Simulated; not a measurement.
# CuBr: the potential curve near its minimum

Wanted for CuBr: the potential curve near its minimum.

Method: the levels named in each step.

**1. Starting point**

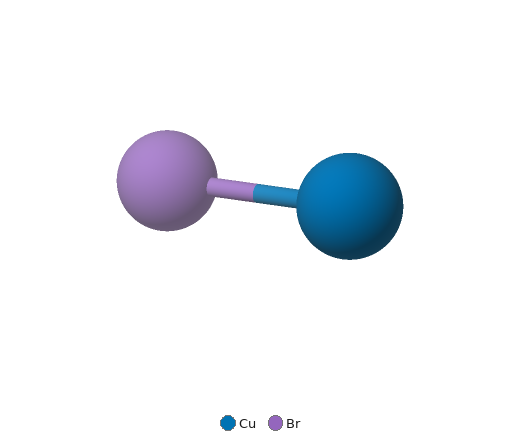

Start, viewed from a chosen angle; copper blue, bromine purple.

Structure file:

```xyz
2

Cu    0.0000    0.0000    0.0000
Br    0.0000    0.0000    2.1744
```

**2. A rough first relaxation, PBE-D4/def2-SVP**

This run stands in another session on the same molecule. It ended at:

```xyz
2

Cu    0.0000    0.0000   -0.0116
Br    0.0000    0.0000    2.1860
```

**3. Relaxation, PBE0-D4/def2-TZVPP**

This run stands in another session on the same molecule. It ended at:

```xyz
2

Cu    0.0000    0.0000   -0.0161
Br    0.0000    0.0000    2.1906
```

**4. Bond length 1.9419 Å, PBE0-D4/def2-QZVPP**

Contents of input.yaml:

```yaml
crystal:
  periodic: [false, false, false]
  atoms:
    - { symbol: Cu, position_ang: [0.0, 0.0, 0.0] }
    - { symbol: Br, position_ang: [0.0, 0.0, 1.9419] }
basis:
  gaussian: { orbitals: def2-QZVPP.json }
hamiltonian:
  xc: pbe0
  dispersion: d4
```

Started as:

```
dft run input.yaml --threads 4 --pin off --max-ram 10240MiB --backend cpu --events-out ev --progress --plain --runs-dir out
```

Log (excerpt; [...] marks lines left out):

```text
Warning: RAYON_NUM_THREADS=4 ignored (pool sized by the plan → 4); use --threads N
[...]
Functional definition: PBE0
[...]
1201 factors; their error is unknown
[...]
mean field -114675.67494098 eV, -4214.2533241166 hartree, gradient 4.9e-5 eV, S^2 0.000000; 0 other end points of the search recorded, 0 dependent functions left out
reference -114675.67497138 eV, -4214.2533252338 hartree; 32, 32 occupied and 157, 157 virtual orbitals, 1201 factors
Total energy: -114675.70373637 eV, -4214.2543823278 hartree
```

It took 5.6 s on 4 threads of AMD EPYC (Zen 3), shared host; peak memory 0.38 GiB.

**5. Bond length 2.0302 Å, PBE0-D4/def2-QZVPP**

input.yaml: that of step 4 with these lines changed.

```diff
@@ -4,3 +4,3 @@
     - { symbol: Cu, position_ang: [0.0, 0.0, 0.0] }
-    - { symbol: Br, position_ang: [0.0, 0.0, 1.9419] }
+    - { symbol: Br, position_ang: [0.0, 0.0, 2.0302] }
 basis:
```

Started as:

```
dft run input.yaml --threads 4 --pin off --max-ram 10240MiB --backend cpu --events-out ev --progress --plain --runs-dir out
```

Log (excerpt; [...] marks lines left out):

```text
Warning: RAYON_NUM_THREADS=4 ignored (pool sized by the plan → 4); use --threads N
[...]
[... 1 set-up line as earlier in the session ...]
[...]
1201 factors; their error is unknown
[...]
mean field -114676.04880569 eV, -4214.2670633914 hartree, gradient 5.5e-5 eV, S^2 0.000000; 0 other end points of the search recorded, 0 dependent functions left out
reference -114676.04883628 eV, -4214.2670645157 hartree; 32, 32 occupied and 157, 157 virtual orbitals, 1201 factors
Total energy: -114676.07756101 eV, -4214.2681201301 hartree
```

Run time: 4.3 s. Hardware: 4 threads of AMD EPYC (Zen 3), shared host; peak memory 0.38 GiB.

**6. Bond length 2.1074 Å, PBE0-D4/def2-QZVPP**

input.yaml: that of step 5 with these lines changed.

```diff
@@ -4,3 +4,3 @@
     - { symbol: Cu, position_ang: [0.0, 0.0, 0.0] }
-    - { symbol: Br, position_ang: [0.0, 0.0, 2.0302] }
+    - { symbol: Br, position_ang: [0.0, 0.0, 2.1074] }
 basis:
```

Started as:

```
dft run input.yaml --threads 4 --pin off --max-ram 10240MiB --backend cpu --events-out ev --progress --plain --runs-dir out
```

Log (excerpt; [...] marks lines left out):

```text
Warning: RAYON_NUM_THREADS=4 ignored (pool sized by the plan → 4); use --threads N
[...]
[... 1 set-up line as earlier in the session ...]
[...]
1201 factors; their error is unknown
[...]
mean field -114676.21303745 eV, -4214.2730987975 hartree, gradient 6.3e-5 eV, S^2 0.000000; 0 other end points of the search recorded, 0 dependent functions left out
reference -114676.21306819 eV, -4214.2730999270 hartree; 32, 32 occupied and 157, 157 virtual orbitals, 1201 factors
Total energy: -114676.24175162 eV, -4214.2741540237 hartree
```

It took 3.9 s on 4 threads of AMD EPYC (Zen 3), shared host; peak memory 0.38 GiB.

**7. Bond length 2.1626 Å, PBE0-D4/def2-QZVPP**

input.yaml: that of step 6 with these lines changed.

```diff
@@ -4,3 +4,3 @@
     - { symbol: Cu, position_ang: [0.0, 0.0, 0.0] }
-    - { symbol: Br, position_ang: [0.0, 0.0, 2.1074] }
+    - { symbol: Br, position_ang: [0.0, 0.0, 2.1626] }
 basis:
```

Started as:

```
dft run input.yaml --threads 4 --pin off --max-ram 10240MiB --backend cpu --events-out ev --progress --plain --runs-dir out
```

Log (excerpt; [...] marks lines left out):

```text
Warning: RAYON_NUM_THREADS=4 ignored (pool sized by the plan → 4); use --threads N
[...]
[... 1 set-up line as earlier in the session ...]
[...]
1201 factors; their error is unknown
[...]
mean field -114676.26271254 eV, -4214.2749243231 hartree, gradient 6.7e-5 eV, S^2 0.000000; 0 other end points of the search recorded, 0 dependent functions left out
reference -114676.26274338 eV, -4214.2749254564 hartree; 32, 32 occupied and 157, 157 virtual orbitals, 1201 factors
Total energy: -114676.29139374 eV, -4214.2759783379 hartree
```

It took 3.9 s on 4 threads of AMD EPYC (Zen 3), shared host; peak memory 0.38 GiB.

**8. Bond length 2.2067 Å, PBE0-D4/def2-QZVPP**

input.yaml: that of step 7 with these lines changed.

```diff
@@ -4,3 +4,3 @@
     - { symbol: Cu, position_ang: [0.0, 0.0, 0.0] }
-    - { symbol: Br, position_ang: [0.0, 0.0, 2.1626] }
+    - { symbol: Br, position_ang: [0.0, 0.0, 2.2067] }
 basis:
```

Started as:

```
dft run input.yaml --threads 4 --pin off --max-ram 10240MiB --backend cpu --events-out ev --progress --plain --runs-dir out
```

Log (excerpt; [...] marks lines left out):

```text
Warning: RAYON_NUM_THREADS=4 ignored (pool sized by the plan → 4); use --threads N
[...]
[... 1 set-up line as earlier in the session ...]
[...]
1201 factors; their error is unknown
[...]
mean field -114676.27110473 eV, -4214.2752327305 hartree, gradient 7.0e-5 eV, S^2 0.000000; 0 other end points of the search recorded, 0 dependent functions left out
reference -114676.27113566 eV, -4214.2752338670 hartree; 32, 32 occupied and 157, 157 virtual orbitals, 1201 factors
Total energy: -114676.29975766 eV, -4214.2762857063 hartree
```

It took 4.4 s on 4 threads of AMD EPYC (Zen 3), shared host; peak memory 0.38 GiB.

**9. Bond length 2.2619 Å, PBE0-D4/def2-QZVPP**

input.yaml: that of step 8 with these lines changed.

```diff
@@ -4,3 +4,3 @@
     - { symbol: Cu, position_ang: [0.0, 0.0, 0.0] }
-    - { symbol: Br, position_ang: [0.0, 0.0, 2.2067] }
+    - { symbol: Br, position_ang: [0.0, 0.0, 2.2619] }
 basis:
```

Started as:

```
dft run input.yaml --threads 4 --pin off --max-ram 10240MiB --backend cpu --events-out ev --progress --plain --runs-dir out
```

Log (excerpt; [...] marks lines left out):

```text
Warning: RAYON_NUM_THREADS=4 ignored (pool sized by the plan → 4); use --threads N
[...]
[... 1 set-up line as earlier in the session ...]
[...]
1201 factors; their error is unknown
[...]
mean field -114676.25038596 eV, -4214.2744713299 hartree, gradient 6.9e-5 eV, S^2 0.000000; 0 other end points of the search recorded, 0 dependent functions left out
reference -114676.25041701 eV, -4214.2744724708 hartree; 32, 32 occupied and 157, 157 virtual orbitals, 1201 factors
Total energy: -114676.27900164 eV, -4214.2755229367 hartree
```

It took 4.4 s on 4 threads of AMD EPYC (Zen 3), shared host; peak memory 0.38 GiB.

**10. Bond length 2.3281 Å, PBE0-D4/def2-QZVPP**

input.yaml: that of step 9 with these lines changed.

```diff
@@ -4,3 +4,3 @@
     - { symbol: Cu, position_ang: [0.0, 0.0, 0.0] }
-    - { symbol: Br, position_ang: [0.0, 0.0, 2.2619] }
+    - { symbol: Br, position_ang: [0.0, 0.0, 2.3281] }
 basis:
```

Started as:

```
dft run input.yaml --threads 4 --pin off --max-ram 10240MiB --backend cpu --events-out ev --progress --plain --runs-dir out
```

Log (excerpt; [...] marks lines left out):

```text
Warning: RAYON_NUM_THREADS=4 ignored (pool sized by the plan → 4); use --threads N
[...]
[... 1 set-up line as earlier in the session ...]
[...]
1201 factors; their error is unknown
[...]
mean field -114676.18996945 eV, -4214.2722510640 hartree, gradient 6.6e-5 eV, S^2 0.000000; 0 other end points of the search recorded, 0 dependent functions left out
reference -114676.19000065 eV, -4214.2722522106 hartree; 32, 32 occupied and 157, 157 virtual orbitals, 1201 factors
Total energy: -114676.21853948 eV, -4214.2733009933 hartree
```

Run time: 4.1 s. Hardware: 4 threads of AMD EPYC (Zen 3), shared host; peak memory 0.38 GiB.

**11. Bond length 2.4053 Å, PBE0-D4/def2-QZVPP**

input.yaml: that of step 10 with these lines changed.

```diff
@@ -4,3 +4,3 @@
     - { symbol: Cu, position_ang: [0.0, 0.0, 0.0] }
-    - { symbol: Br, position_ang: [0.0, 0.0, 2.3281] }
+    - { symbol: Br, position_ang: [0.0, 0.0, 2.4053] }
 basis:
```

Started as:

```
dft run input.yaml --threads 4 --pin off --max-ram 10240MiB --backend cpu --events-out ev --progress --plain --runs-dir out
```

Log (excerpt; [...] marks lines left out):

```text
Warning: RAYON_NUM_THREADS=4 ignored (pool sized by the plan → 4); use --threads N
[...]
[... 1 set-up line as earlier in the session ...]
[...]
1201 factors; their error is unknown
[...]
mean field -114676.08365136 eV, -4214.2683439462 hartree, gradient 1.7e-5 eV, S^2 0.000000; 0 other end points of the search recorded, 0 dependent functions left out
reference -114676.08368276 eV, -4214.2683451000 hartree; 32, 32 occupied and 157, 157 virtual orbitals, 1201 factors
Total energy: -114676.11217289 eV, -4214.2693920931 hartree
```

Wall time 3.8 s (4 threads of AMD EPYC (Zen 3), shared host); peak memory 0.38 GiB.

**12. Bond length 2.5157 Å, PBE0-D4/def2-QZVPP**

input.yaml: that of step 11 with these lines changed.

```diff
@@ -4,3 +4,3 @@
     - { symbol: Cu, position_ang: [0.0, 0.0, 0.0] }
-    - { symbol: Br, position_ang: [0.0, 0.0, 2.4053] }
+    - { symbol: Br, position_ang: [0.0, 0.0, 2.5157] }
 basis:
```

Started as:

```
dft run input.yaml --threads 4 --pin off --max-ram 10240MiB --backend cpu --events-out ev --progress --plain --runs-dir out
```

Log (excerpt; [...] marks lines left out):

```text
Warning: RAYON_NUM_THREADS=4 ignored (pool sized by the plan → 4); use --threads N
[...]
[... 1 set-up line as earlier in the session ...]
[...]
1201 factors; their error is unknown
[...]
mean field -114675.88779576 eV, -4214.2611463858 hartree, gradient 2.1e-5 eV, S^2 0.000000; 0 other end points of the search recorded, 0 dependent functions left out
reference -114675.88782746 eV, -4214.2611475506 hartree; 32, 32 occupied and 157, 157 virtual orbitals, 1201 factors
Total energy: -114675.91629430 eV, -4214.2621936877 hartree
```

Run time: 4 s. Hardware: 4 threads of AMD EPYC (Zen 3), shared host; peak memory 0.38 GiB.

**13. Bond length 1.9419 Å, PBE-D4/def2-QZVPP**

Contents of input.yaml:

```yaml
crystal:
  periodic: [false, false, false]
  atoms:
    - { symbol: Cu, position_ang: [0.0, 0.0, 0.0] }
    - { symbol: Br, position_ang: [0.0, 0.0, 1.9419] }
basis:
  gaussian: { orbitals: def2-QZVPP.json }
hamiltonian:
  xc: pbe
  dispersion: d4
```

Started as:

```
dft run input.yaml --threads 4 --pin off --max-ram 10240MiB --backend cpu --events-out ev --progress --plain --runs-dir out
```

Log (excerpt; [...] marks lines left out):

```text
Warning: RAYON_NUM_THREADS=4 ignored (pool sized by the plan → 4); use --threads N
[...]
Functional definition: PBE
[...]
1029 factors; their error is unknown
[...]
mean field -114673.42091629 eV, -4214.1704902374 hartree, gradient 3.9e-5 eV, S^2 0.000000; 0 other end points of the search recorded, 0 dependent functions left out
reference -114673.42095590 eV, -4214.1704916928 hartree; 32, 32 occupied and 157, 157 virtual orbitals, 1029 factors
Total energy: -114673.45537372 eV, -4214.1717565246 hartree
```

Run time: 2.4 s. Hardware: 4 threads of AMD EPYC (Zen 3), shared host; peak memory 0.23 GiB.

**14. Bond length 2.0302 Å, PBE-D4/def2-QZVPP**

input.yaml: that of step 13 with these lines changed.

```diff
@@ -4,3 +4,3 @@
     - { symbol: Cu, position_ang: [0.0, 0.0, 0.0] }
-    - { symbol: Br, position_ang: [0.0, 0.0, 1.9419] }
+    - { symbol: Br, position_ang: [0.0, 0.0, 2.0302] }
 basis:
```

Started as:

```
dft run input.yaml --threads 4 --pin off --max-ram 10240MiB --backend cpu --events-out ev --progress --plain --runs-dir out
```

Log (excerpt; [...] marks lines left out):

```text
Warning: RAYON_NUM_THREADS=4 ignored (pool sized by the plan → 4); use --threads N
[...]
[... 1 set-up line as earlier in the session ...]
[...]
1029 factors; their error is unknown
[...]
mean field -114673.78468443 eV, -4214.1838584697 hartree, gradient 1.3e-5 eV, S^2 0.000000; 0 other end points of the search recorded, 0 dependent functions left out
reference -114673.78472424 eV, -4214.1838599327 hartree; 32, 32 occupied and 157, 157 virtual orbitals, 1029 factors
Total energy: -114673.81907830 eV, -4214.1851224214 hartree
```

It took 2.9 s on 4 threads of AMD EPYC (Zen 3), shared host; peak memory 0.23 GiB.

**15. Bond length 2.1074 Å, PBE-D4/def2-QZVPP**

input.yaml: that of step 14 with these lines changed.

```diff
@@ -4,3 +4,3 @@
     - { symbol: Cu, position_ang: [0.0, 0.0, 0.0] }
-    - { symbol: Br, position_ang: [0.0, 0.0, 2.0302] }
+    - { symbol: Br, position_ang: [0.0, 0.0, 2.1074] }
 basis:
```

Started as:

```
dft run input.yaml --threads 4 --pin off --max-ram 10240MiB --backend cpu --events-out ev --progress --plain --runs-dir out
```

Log (excerpt; [...] marks lines left out):

```text
Warning: RAYON_NUM_THREADS=4 ignored (pool sized by the plan → 4); use --threads N
[...]
[... 1 set-up line as earlier in the session ...]
[...]
1029 factors; their error is unknown
[...]
mean field -114673.94026576 eV, -4214.1895759784 hartree, gradient 2.5e-5 eV, S^2 0.000000; 0 other end points of the search recorded, 0 dependent functions left out
reference -114673.94030574 eV, -4214.1895774473 hartree; 32, 32 occupied and 157, 157 virtual orbitals, 1029 factors
Total energy: -114673.97459352 eV, -4214.1908375001 hartree
```

Run time: 2.4 s. Hardware: 4 threads of AMD EPYC (Zen 3), shared host; peak memory 0.23 GiB.

**16. Bond length 2.1626 Å, PBE-D4/def2-QZVPP**

input.yaml: that of step 15 with these lines changed.

```diff
@@ -4,3 +4,3 @@
     - { symbol: Cu, position_ang: [0.0, 0.0, 0.0] }
-    - { symbol: Br, position_ang: [0.0, 0.0, 2.1074] }
+    - { symbol: Br, position_ang: [0.0, 0.0, 2.1626] }
 basis:
```

Started as:

```
dft run input.yaml --threads 4 --pin off --max-ram 10240MiB --backend cpu --events-out ev --progress --plain --runs-dir out
```

Log (excerpt; [...] marks lines left out):

```text
Warning: RAYON_NUM_THREADS=4 ignored (pool sized by the plan → 4); use --threads N
[...]
[... 1 set-up line as earlier in the session ...]
[...]
1029 factors; their error is unknown
[...]
mean field -114673.98424368 eV, -4214.1911921371 hartree, gradient 3.0e-5 eV, S^2 0.000000; 0 other end points of the search recorded, 0 dependent functions left out
reference -114673.98428376 eV, -4214.1911936101 hartree; 32, 32 occupied and 157, 157 virtual orbitals, 1029 factors
Total energy: -114674.01851776 eV, -4214.1924516863 hartree
```

It took 3 s on 4 threads of AMD EPYC (Zen 3), shared host; peak memory 0.23 GiB.

**17. Bond length 2.2067 Å, PBE-D4/def2-QZVPP**

input.yaml: that of step 16 with these lines changed.

```diff
@@ -4,3 +4,3 @@
     - { symbol: Cu, position_ang: [0.0, 0.0, 0.0] }
-    - { symbol: Br, position_ang: [0.0, 0.0, 2.1626] }
+    - { symbol: Br, position_ang: [0.0, 0.0, 2.2067] }
 basis:
```

Started as:

```
dft run input.yaml --threads 4 --pin off --max-ram 10240MiB --backend cpu --events-out ev --progress --plain --runs-dir out
```

Log (excerpt; [...] marks lines left out):

```text
Warning: RAYON_NUM_THREADS=4 ignored (pool sized by the plan → 4); use --threads N
[...]
[... 1 set-up line as earlier in the session ...]
[...]
1029 factors; their error is unknown
[...]
mean field -114673.98853215 eV, -4214.1913497355 hartree, gradient 2.8e-5 eV, S^2 0.000000; 0 other end points of the search recorded, 0 dependent functions left out
reference -114673.98857232 eV, -4214.1913512117 hartree; 32, 32 occupied and 157, 157 virtual orbitals, 1029 factors
Total energy: -114674.02275959 eV, -4214.1926075704 hartree
```

It took 2.2 s on 4 threads of AMD EPYC (Zen 3), shared host; peak memory 0.23 GiB.

**18. Bond length 2.2619 Å, PBE-D4/def2-QZVPP**

input.yaml: that of step 17 with these lines changed.

```diff
@@ -4,3 +4,3 @@
     - { symbol: Cu, position_ang: [0.0, 0.0, 0.0] }
-    - { symbol: Br, position_ang: [0.0, 0.0, 2.2067] }
+    - { symbol: Br, position_ang: [0.0, 0.0, 2.2619] }
 basis:
```

Started as:

```
dft run input.yaml --threads 4 --pin off --max-ram 10240MiB --backend cpu --events-out ev --progress --plain --runs-dir out
```

Log (excerpt; [...] marks lines left out):

```text
Warning: RAYON_NUM_THREADS=4 ignored (pool sized by the plan → 4); use --threads N
[...]
[... 1 set-up line as earlier in the session ...]
[...]
1029 factors; their error is unknown
[...]
mean field -114673.96332433 eV, -4214.1904233649 hartree, gradient 1.9e-5 eV, S^2 0.000000; 0 other end points of the search recorded, 0 dependent functions left out
reference -114673.96336461 eV, -4214.1904248452 hartree; 32, 32 occupied and 157, 157 virtual orbitals, 1029 factors
Total energy: -114673.99748912 eV, -4214.1916788980 hartree
```

Wall time 2.9 s (4 threads of AMD EPYC (Zen 3), shared host); peak memory 0.23 GiB.

**19. Bond length 2.3281 Å, PBE-D4/def2-QZVPP**

input.yaml: that of step 18 with these lines changed.

```diff
@@ -4,3 +4,3 @@
     - { symbol: Cu, position_ang: [0.0, 0.0, 0.0] }
-    - { symbol: Br, position_ang: [0.0, 0.0, 2.2619] }
+    - { symbol: Br, position_ang: [0.0, 0.0, 2.3281] }
 basis:
```

Started as:

```
dft run input.yaml --threads 4 --pin off --max-ram 10240MiB --backend cpu --events-out ev --progress --plain --runs-dir out
```

Log (excerpt; [...] marks lines left out):

```text
Warning: RAYON_NUM_THREADS=4 ignored (pool sized by the plan → 4); use --threads N
[...]
[... 1 set-up line as earlier in the session ...]
[...]
1029 factors; their error is unknown
[...]
mean field -114673.89862779 eV, -4214.1880458112 hartree, gradient 1.6e-5 eV, S^2 0.000000; 0 other end points of the search recorded, 0 dependent functions left out
reference -114673.89866821 eV, -4214.1880472966 hartree; 32, 32 occupied and 157, 157 virtual orbitals, 1029 factors
Total energy: -114673.93271305 eV, -4214.1892984214 hartree
```

Wall time 2.9 s (4 threads of AMD EPYC (Zen 3), shared host); peak memory 0.23 GiB.

**20. Bond length 2.4053 Å, PBE-D4/def2-QZVPP**

input.yaml: that of step 19 with these lines changed.

```diff
@@ -4,3 +4,3 @@
     - { symbol: Cu, position_ang: [0.0, 0.0, 0.0] }
-    - { symbol: Br, position_ang: [0.0, 0.0, 2.3281] }
+    - { symbol: Br, position_ang: [0.0, 0.0, 2.4053] }
 basis:
```

Started as:

```
dft run input.yaml --threads 4 --pin off --max-ram 10240MiB --backend cpu --events-out ev --progress --plain --runs-dir out
```

Log (excerpt; [...] marks lines left out):

```text
Warning: RAYON_NUM_THREADS=4 ignored (pool sized by the plan → 4); use --threads N
[...]
[... 1 set-up line as earlier in the session ...]
[...]
1029 factors; their error is unknown
[...]
mean field -114673.78896016 eV, -4214.1840156002 hartree, gradient 1.6e-5 eV, S^2 0.000000; 0 other end points of the search recorded, 0 dependent functions left out
reference -114673.78900075 eV, -4214.1840170916 hartree; 32, 32 occupied and 157, 157 virtual orbitals, 1029 factors
Total energy: -114673.82295325 eV, -4214.1852648229 hartree
```

It took 2.6 s on 4 threads of AMD EPYC (Zen 3), shared host; peak memory 0.23 GiB.

**21. Bond length 2.5157 Å, PBE-D4/def2-QZVPP**

input.yaml: that of step 20 with these lines changed.

```diff
@@ -4,3 +4,3 @@
     - { symbol: Cu, position_ang: [0.0, 0.0, 0.0] }
-    - { symbol: Br, position_ang: [0.0, 0.0, 2.4053] }
+    - { symbol: Br, position_ang: [0.0, 0.0, 2.5157] }
 basis:
```

Started as:

```
dft run input.yaml --threads 4 --pin off --max-ram 10240MiB --backend cpu --events-out ev --progress --plain --runs-dir out
```

Log (excerpt; [...] marks lines left out):

```text
Warning: RAYON_NUM_THREADS=4 ignored (pool sized by the plan → 4); use --threads N
[...]
[... 1 set-up line as earlier in the session ...]
[...]
1029 factors; their error is unknown
[...]
mean field -114673.59151191 eV, -4214.1767595108 hartree, gradient 7.2e-6 eV, S^2 0.000000; 0 other end points of the search recorded, 0 dependent functions left out
reference -114673.59155273 eV, -4214.1767610108 hartree; 32, 32 occupied and 157, 157 virtual orbitals, 1029 factors
Total energy: -114673.62541738 eV, -4214.1780055135 hartree
```

Run time: 2.5 s. Hardware: 4 threads of AMD EPYC (Zen 3), shared host; peak memory 0.23 GiB.

**22. Bond length 1.9419 Å, r2SCAN-D4/def2-QZVPP**

Contents of input.yaml:

```yaml
crystal:
  periodic: [false, false, false]
  atoms:
    - { symbol: Cu, position_ang: [0.0, 0.0, 0.0] }
    - { symbol: Br, position_ang: [0.0, 0.0, 1.9419] }
basis:
  gaussian: { orbitals: def2-QZVPP.json }
hamiltonian:
  xc: r2scan
  dispersion: d4
```

Started as:

```
dft run input.yaml --threads 4 --pin off --max-ram 10240MiB --backend cpu --events-out ev --progress --plain --runs-dir out
```

Log (excerpt; [...] marks lines left out):

```text
Warning: RAYON_NUM_THREADS=4 ignored (pool sized by the plan → 4); use --threads N
[...]
Functional definition: r2SCAN
[...]
1029 factors; their error is unknown
[...]
mean field -114689.62066083 eV, -4214.7658198685 hartree, gradient 1.4e-5 eV, S^2 0.000000; 0 other end points of the search recorded, 0 dependent functions left out
reference -114689.62067454 eV, -4214.7658203722 hartree; 32, 32 occupied and 157, 157 virtual orbitals, 1029 factors
Total energy: -114689.62674901 eV, -4214.7660436051 hartree
```

Wall time 5.1 s (4 threads of AMD EPYC (Zen 3), shared host); peak memory 0.26 GiB.

**23. Bond length 2.0302 Å, r2SCAN-D4/def2-QZVPP**

input.yaml: that of step 22 with these lines changed.

```diff
@@ -4,3 +4,3 @@
     - { symbol: Cu, position_ang: [0.0, 0.0, 0.0] }
-    - { symbol: Br, position_ang: [0.0, 0.0, 1.9419] }
+    - { symbol: Br, position_ang: [0.0, 0.0, 2.0302] }
 basis:
```

Started as:

```
dft run input.yaml --threads 4 --pin off --max-ram 10240MiB --backend cpu --events-out ev --progress --plain --runs-dir out
```

Log (excerpt; [...] marks lines left out):

```text
Warning: RAYON_NUM_THREADS=4 ignored (pool sized by the plan → 4); use --threads N
[...]
[... 1 set-up line as earlier in the session ...]
[...]
1029 factors; their error is unknown
[...]
mean field -114689.96248513 eV, -4214.7783816799 hartree, gradient 4.3e-5 eV, S^2 0.000000; 0 other end points of the search recorded, 0 dependent functions left out
reference -114689.96249888 eV, -4214.7783821853 hartree; 32, 32 occupied and 157, 157 virtual orbitals, 1029 factors
Total energy: -114689.96856919 eV, -4214.7786052651 hartree
```

Wall time 4.4 s (4 threads of AMD EPYC (Zen 3), shared host); peak memory 0.26 GiB.

[end of part 1 of 2]
